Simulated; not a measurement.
# Molecular dynamics of HCl (part 1 of 2)

- system: HCl
- method: HF/6-31G**, RHF

The geometry comes from this level: PBE0-D4/def2-TZVP. Figures and captions count atoms from 1; the log counts them from 0 in places.

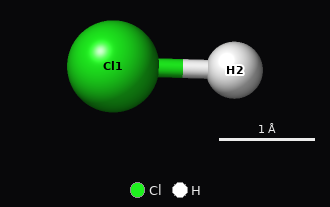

*The structure as given in the input (ball-and-stick view, seen at a tilt; atoms are numbered from 1 in the order of the input).*

## Input file
```yaml
crystal:
  periodic: [false, false, false]
  atoms:
    - {symbol: Cl, position_ang: [0.546000, -0.178500, 0.280800]}
    - {symbol: H, position_ang: [-0.546000, 0.178500, -0.280800]}
basis:
  gaussian: {orbitals: 6-31G_st__st_.json}
hamiltonian: {xc: hf}
md:
  timestep: 0.5 fs
  n_steps: 50
  ensemble: nve
  temperature: 100
  initial_velocities: maxwell_boltzmann
  seed: 834
```

Run on 1 thread of Arm Neoverse V1, 24 GiB of memory available, shared host.

Command:
```bash
dft run job.yaml --threads 1 --pin off --max-ram 2610MiB --events-out events.jsonl --progress --plain --runs-dir runs
```

## What the program printed
```
Functional definition: HF
  name "HF"
  exchange = exact_x
  correlation = 0
244 factors; integrals over basis functions are off by at most 1.4e-4 eV
mean field evaluation 1: about -12518.5955 eV, gradient 1.1e1 eV
mean field evaluation 2: about -12518.5955 eV, gradient 1.1e1 eV
mean field evaluation 4: about -12519.0326 eV, gradient 8.1e-1 eV
mean field evaluation 8: about -12519.0363 eV, gradient 2.3e-5 eV
mean field -12519.03633820 eV, -460.0660997212 hartree, gradient 2.5e-5 eV, S^2 0.000000; 0 other end points of the search recorded, 0 dependent functions left out
the calculation of the forces begins
reference -12519.03633820 eV, -460.0660997212 hartree; 9, 9 occupied and 15, 15 virtual orbitals, 244 factors
md step     0: t =     0.00 fs  T =   100.0 K  F+E_penalty+E_count = -12519.03633820 eV  E_kin = 0.004309 eV  conserved = -12519.03202953 eV  (21 SCF iters)
these checks for a lower state are left out or cut short: starts, cluster_reference, orbital_swaps, neighbouring_geometries, increment
244 factors; integrals over basis functions are off by at most 1.4e-4 eV
mean field evaluation 16: about -12519.0383 eV, gradient 1.5e-5 eV
mean field -12519.03828621 eV, -460.0661713092 hartree, gradient 1.5e-5 eV, S^2 0.000000; 0 other end points of the search recorded, 0 dependent functions left out
the calculation of the forces begins
reference -12519.03828621 eV, -460.0661713092 hartree; 9, 9 occupied and 15, 15 virtual orbitals, 244 factors
md step     1: t =     0.50 fs  T =   144.2 K  F+E_penalty+E_count = -12519.03828621 eV  E_kin = 0.006213 eV  conserved = -12519.03207285 eV  (20 SCF iters)
[... from here on the SCF iterations and repeated set-up lines of each step are left out, up to the last step ...]
md step     2: t =     1.00 fs  T =   168.6 K  F+E_penalty+E_count = -12519.03936456 eV  E_kin = 0.007265 eV  conserved = -12519.03209957 eV  (20 SCF iters)
md step     3: t =     1.50 fs  T =   164.1 K  F+E_penalty+E_count = -12519.03917006 eV  E_kin = 0.007071 eV  conserved = -12519.03209884 eV  (20 SCF iters)
md step     4: t =     2.00 fs  T =   131.4 K  F+E_penalty+E_count = -12519.03773162 eV  E_kin = 0.005663 eV  conserved = -12519.03206854 eV  (19 SCF iters)
md step     5: t =     2.50 fs  T =    81.7 K  F+E_penalty+E_count = -12519.03553742 eV  E_kin = 0.003519 eV  conserved = -12519.03201799 eV  (21 SCF iters)
md step     6: t =     3.00 fs  T =    32.9 K  F+E_penalty+E_count = -12519.03338463 eV  E_kin = 0.001419 eV  conserved = -12519.03196602 eV  (21 SCF iters)
md step     7: t =     3.50 fs  T =     3.5 K  F+E_penalty+E_count = -12519.03208514 eV  E_kin = 0.000151 eV  conserved = -12519.03193387 eV  (15 SCF iters)
md step     8: t =     4.00 fs  T =     4.7 K  F+E_penalty+E_count = -12519.03213934 eV  E_kin = 0.000204 eV  conserved = -12519.03193522 eV  (13 SCF iters)
md step     9: t =     4.50 fs  T =    36.1 K  F+E_penalty+E_count = -12519.03352623 eV  E_kin = 0.001557 eV  conserved = -12519.03196949 eV  (15 SCF iters)
md step    10: t =     5.00 fs  T =    85.6 K  F+E_penalty+E_count = -12519.03571232 eV  E_kin = 0.003690 eV  conserved = -12519.03202211 eV  (21 SCF iters)
md step    11: t =     5.50 fs  T =   134.7 K  F+E_penalty+E_count = -12519.03787498 eV  E_kin = 0.005803 eV  conserved = -12519.03207170 eV  (21 SCF iters)
md step    12: t =     6.00 fs  T =   165.5 K  F+E_penalty+E_count = -12519.03923136 eV  E_kin = 0.007131 eV  conserved = -12519.03209995 eV  (19 SCF iters)
md step    13: t =     6.50 fs  T =   167.7 K  F+E_penalty+E_count = -12519.03932490 eV  E_kin = 0.007226 eV  conserved = -12519.03209840 eV  (20 SCF iters)
md step    14: t =     7.00 fs  T =   141.4 K  F+E_penalty+E_count = -12519.03816233 eV  E_kin = 0.006092 eV  conserved = -12519.03206998 eV  (19 SCF iters)
md step    15: t =     7.50 fs  T =    96.3 K  F+E_penalty+E_count = -12519.03617399 eV  E_kin = 0.004148 eV  conserved = -12519.03202599 eV  (21 SCF iters)
md step    16: t =     8.00 fs  T =    47.8 K  F+E_penalty+E_count = -12519.03404052 eV  E_kin = 0.002059 eV  conserved = -12519.03198117 eV  (21 SCF iters)
md step    17: t =     8.50 fs  T =    11.9 K  F+E_penalty+E_count = -12519.03246182 eV  E_kin = 0.000513 eV  conserved = -12519.03194903 eV  (15 SCF iters)
md step    18: t =     9.00 fs  T =     0.1 K  F+E_penalty+E_count = -12519.03194229 eV  E_kin = 0.000004 eV  conserved = -12519.03193861 eV  (14 SCF iters)
md step    19: t =     9.50 fs  T =    16.1 K  F+E_penalty+E_count = -12519.03264584 eV  E_kin = 0.000693 eV  conserved = -12519.03195273 eV  (15 SCF iters)
md step    20: t =    10.00 fs  T =    54.8 K  F+E_penalty+E_count = -12519.03435027 eV  E_kin = 0.002363 eV  conserved = -12519.03198755 eV  (15 SCF iters)
md step    21: t =    10.50 fs  T =   103.9 K  F+E_penalty+E_count = -12519.03650929 eV  E_kin = 0.004476 eV  conserved = -12519.03203319 eV  (21 SCF iters)
md step    22: t =    11.00 fs  T =   147.0 K  F+E_penalty+E_count = -12519.03841076 eV  E_kin = 0.006335 eV  conserved = -12519.03207571 eV  (22 SCF iters)
md step    23: t =    11.50 fs  T =   169.4 K  F+E_penalty+E_count = -12519.03939818 eV  E_kin = 0.007298 eV  conserved = -12519.03210057 eV  (20 SCF iters)
md step    24: t =    12.00 fs  T =   162.5 K  F+E_penalty+E_count = -12519.03909787 eV  E_kin = 0.007000 eV  conserved = -12519.03209744 eV  (20 SCF iters)
md step    25: t =    12.50 fs  T =   127.9 K  F+E_penalty+E_count = -12519.03757635 eV  E_kin = 0.005511 eV  conserved = -12519.03206504 eV  (20 SCF iters)
md step    26: t =    13.00 fs  T =    77.5 K  F+E_penalty+E_count = -12519.03535406 eV  E_kin = 0.003340 eV  conserved = -12519.03201360 eV  (21 SCF iters)
md step    27: t =    13.50 fs  T =    29.7 K  F+E_penalty+E_count = -12519.03324135 eV  E_kin = 0.001279 eV  conserved = -12519.03196247 eV  (16 SCF iters)
md step    28: t =    14.00 fs  T =     2.4 K  F+E_penalty+E_count = -12519.03203676 eV  E_kin = 0.000104 eV  conserved = -12519.03193262 eV  (15 SCF iters)
md step    29: t =    14.50 fs  T =     6.2 K  F+E_penalty+E_count = -12519.03220462 eV  E_kin = 0.000268 eV  conserved = -12519.03193681 eV  (14 SCF iters)
md step    30: t =    15.00 fs  T =    39.6 K  F+E_penalty+E_count = -12519.03367990 eV  E_kin = 0.001707 eV  conserved = -12519.03197323 eV  (14 SCF iters)
md step    31: t =    15.50 fs  T =    89.8 K  F+E_penalty+E_count = -12519.03589573 eV  E_kin = 0.003869 eV  conserved = -12519.03202639 eV  (21 SCF iters)
md step    32: t =    16.00 fs  T =   138.0 K  F+E_penalty+E_count = -12519.03802034 eV  E_kin = 0.005945 eV  conserved = -12519.03207486 eV  (20 SCF iters)
md step    33: t =    16.50 fs  T =   166.8 K  F+E_penalty+E_count = -12519.03928772 eV  E_kin = 0.007187 eV  conserved = -12519.03210091 eV  (20 SCF iters)
md step    34: t =    17.00 fs  T =   166.6 K  F+E_penalty+E_count = -12519.03927536 eV  E_kin = 0.007178 eV  conserved = -12519.03209699 eV  (20 SCF iters)
md step    35: t =    17.50 fs  T =   138.3 K  F+E_penalty+E_count = -12519.03802712 eV  E_kin = 0.005960 eV  conserved = -12519.03206684 eV  (20 SCF iters)
md step    36: t =    18.00 fs  T =    92.3 K  F+E_penalty+E_count = -12519.03600073 eV  E_kin = 0.003978 eV  conserved = -12519.03202224 eV  (21 SCF iters)
md step    37: t =    18.50 fs  T =    44.3 K  F+E_penalty+E_count = -12519.03388699 eV  E_kin = 0.001909 eV  conserved = -12519.03197797 eV  (21 SCF iters)
md step    38: t =    19.00 fs  T =    10.0 K  F+E_penalty+E_count = -12519.03237752 eV  E_kin = 0.000430 eV  conserved = -12519.03194730 eV  (15 SCF iters)
md step    39: t =    19.50 fs  T =     0.3 K  F+E_penalty+E_count = -12519.03195387 eV  E_kin = 0.000015 eV  conserved = -12519.03193880 eV  (14 SCF iters)
md step    40: t =    20.00 fs  T =    18.4 K  F+E_penalty+E_count = -12519.03274966 eV  E_kin = 0.000795 eV  conserved = -12519.03195479 eV  (15 SCF iters)
md step    41: t =    20.50 fs  T =    58.5 K  F+E_penalty+E_count = -12519.03451338 eV  E_kin = 0.002522 eV  conserved = -12519.03199089 eV  (15 SCF iters)
md step    42: t =    21.00 fs  T =   107.7 K  F+E_penalty+E_count = -12519.03667874 eV  E_kin = 0.004642 eV  conserved = -12519.03203683 eV  (21 SCF iters)
md step    43: t =    21.50 fs  T =   149.7 K  F+E_penalty+E_count = -12519.03852945 eV  E_kin = 0.006451 eV  conserved = -12519.03207846 eV  (20 SCF iters)
md step    44: t =    22.00 fs  T =   169.9 K  F+E_penalty+E_count = -12519.03942349 eV  E_kin = 0.007322 eV  conserved = -12519.03210139 eV  (20 SCF iters)
md step    45: t =    22.50 fs  T =   160.7 K  F+E_penalty+E_count = -12519.03901778 eV  E_kin = 0.006922 eV  conserved = -12519.03209584 eV  (20 SCF iters)
md step    46: t =    23.00 fs  T =   124.3 K  F+E_penalty+E_count = -12519.03741653 eV  E_kin = 0.005355 eV  conserved = -12519.03206141 eV  (26 SCF iters)
md step    47: t =    23.50 fs  T =    73.4 K  F+E_penalty+E_count = -12519.03517139 eV  E_kin = 0.003162 eV  conserved = -12519.03200922 eV  (21 SCF iters)
md step    48: t =    24.00 fs  T =    26.6 K  F+E_penalty+E_count = -12519.03310395 eV  E_kin = 0.001145 eV  conserved = -12519.03195905 eV  (16 SCF iters)
md step    49: t =    24.50 fs  T =     1.5 K  F+E_penalty+E_count = -12519.03199728 eV  E_kin = 0.000066 eV  conserved = -12519.03193160 eV  (15 SCF iters)
these checks for a lower state are left out or cut short: starts, cluster_reference, orbital_swaps, neighbouring_geometries, increment
244 factors; integrals over basis functions are off by at most 1.3e-4 eV
mean field -12519.03227837 eV, -460.0659505253 hartree, gradient 1.4e-5 eV, S^2 0.000000; 0 other end points of the search recorded, 0 dependent functions left out
the calculation of the forces begins
reference -12519.03227837 eV, -460.0659505253 hartree; 9, 9 occupied and 15, 15 virtual orbitals, 244 factors
244 factors; integrals over basis functions are off by at most 1.3e-4 eV
mean field evaluation 320: about -12518.6068 eV, gradient 1.1e1 eV
mean field -12519.03227837 eV, -460.0659505253 hartree, gradient 1.4e-5 eV, S^2 0.000000; 1 other end points of the search recorded, 0 dependent functions left out
the calculation of the forces begins
reference -12519.03227837 eV, -460.0659505253 hartree; 9, 9 occupied and 15, 15 virtual orbitals, 244 factors
md step    50: t =    25.00 fs  T =     7.9 K  F+E_penalty+E_count = -12519.03227837 eV  E_kin = 0.000340 eV  conserved = -12519.03193861 eV  (26 SCF iters)
```

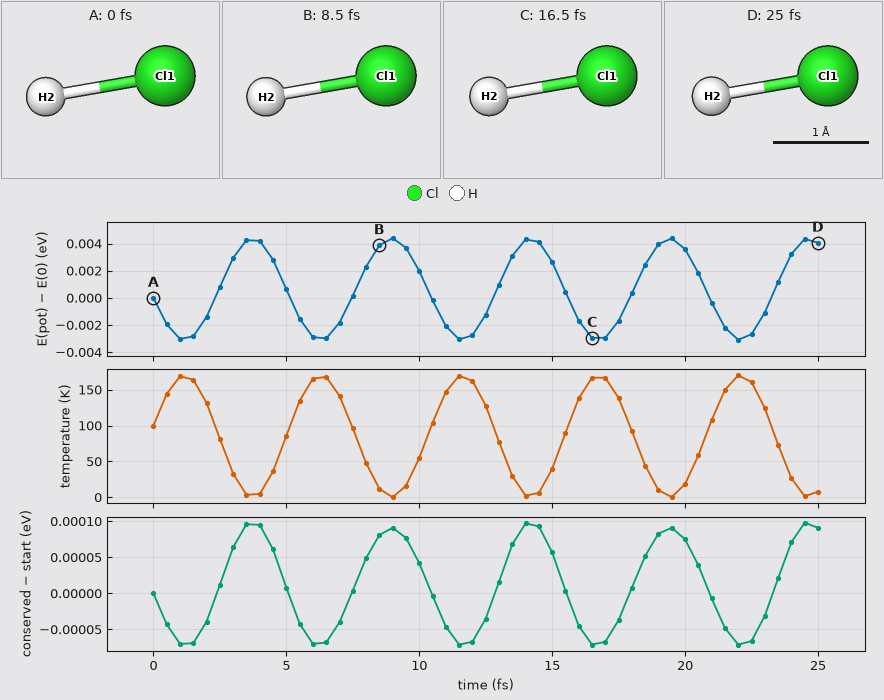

*Frames of the molecular dynamics (ball-and-stick, seen at an oblique angle) above the curves, on which the letters mark them.*

The trajectory kept here has 51 frames over 25 fs. The temperature starts at 100 K, ranges from 0 to 170 K and averages 78 K over the second half. The potential energy ends 0.004 eV above its first value. The conserved quantity stays within 0.00017 eV. After an unweighted best fit of the last frame on the first, the root-mean-square displacement is 0.02 Å.

```
Total energy: -12519.03227837 eV, -460.0659505253 hartree
Atom 0 at     0.545227    -0.178247     0.280403 Å, force     0.639571    -0.209091     0.328922 eV/Å
Atom 1 at    -0.518828     0.169617    -0.266826 Å, force    -0.639571     0.209091    -0.328922 eV/Å
Dipole moment:    -0.258486     0.084505    -0.132936 e Å
```

## Trajectory as extended XYZ (Å, eV, eV/Å), 51 frames, from step=0 to step=50
```
2
Properties=species:S:1:pos:R:3:forces:R:3 step=0 time_fs=0.0 energy=-12519.03634 temperature=100.0
Cl    0.5460   -0.1785    0.2808   -0.3969   0.1298  -0.2041
H    -0.5460    0.1785   -0.2808    0.3969  -0.1298   0.2041
2
Properties=species:S:1:pos:R:3:forces:R:3 step=1 time_fs=0.5 energy=-12519.03829 temperature=144.2
Cl    0.5459   -0.1785    0.2807   -0.2450   0.0801  -0.1260
H    -0.5417    0.1771   -0.2786    0.2450  -0.0801   0.1260
2
Properties=species:S:1:pos:R:3:forces:R:3 step=2 time_fs=1.0 energy=-12519.03937 temperature=168.6
Cl    0.5457   -0.1784    0.2807   -0.0671   0.0219  -0.0345
H    -0.5368    0.1755   -0.2761    0.0671  -0.0219   0.0345
2
Properties=species:S:1:pos:R:3:forces:R:3 step=3 time_fs=1.5 energy=-12519.03917 temperature=164.1
Cl    0.5456   -0.1784    0.2806    0.1228  -0.0401   0.0632
H    -0.5318    0.1738   -0.2735   -0.1228   0.0401  -0.0632
2
Properties=species:S:1:pos:R:3:forces:R:3 step=4 time_fs=2.0 energy=-12519.03773 temperature=131.4
Cl    0.5455   -0.1783    0.2805    0.3075  -0.1005   0.1581
H    -0.5270    0.1723   -0.2710   -0.3075   0.1005  -0.1581
2
Properties=species:S:1:pos:R:3:forces:R:3 step=5 time_fs=2.5 energy=-12519.03554 temperature=81.7
Cl    0.5453   -0.1783    0.2805    0.4681  -0.1530   0.2407
H    -0.5230    0.1710   -0.2690   -0.4681   0.1530  -0.2407
2
Properties=species:S:1:pos:R:3:forces:R:3 step=6 time_fs=3.0 energy=-12519.03339 temperature=32.9
Cl    0.5453   -0.1783    0.2804    0.5865  -0.1917   0.3016
H    -0.5201    0.1700   -0.2675   -0.5865   0.1917  -0.3016
2
Properties=species:S:1:pos:R:3:forces:R:3 step=7 time_fs=3.5 energy=-12519.03209 temperature=3.5
Cl    0.5452   -0.1782    0.2804    0.6484  -0.2120   0.3335
H    -0.5186    0.1695   -0.2667   -0.6484   0.2120  -0.3335
```

Timing: the run behind this (2 atoms in its input) took 4.8 s of wall time on one thread of Arm Neoverse V1. The machine was shared, so the time is rough. The program was a development build.
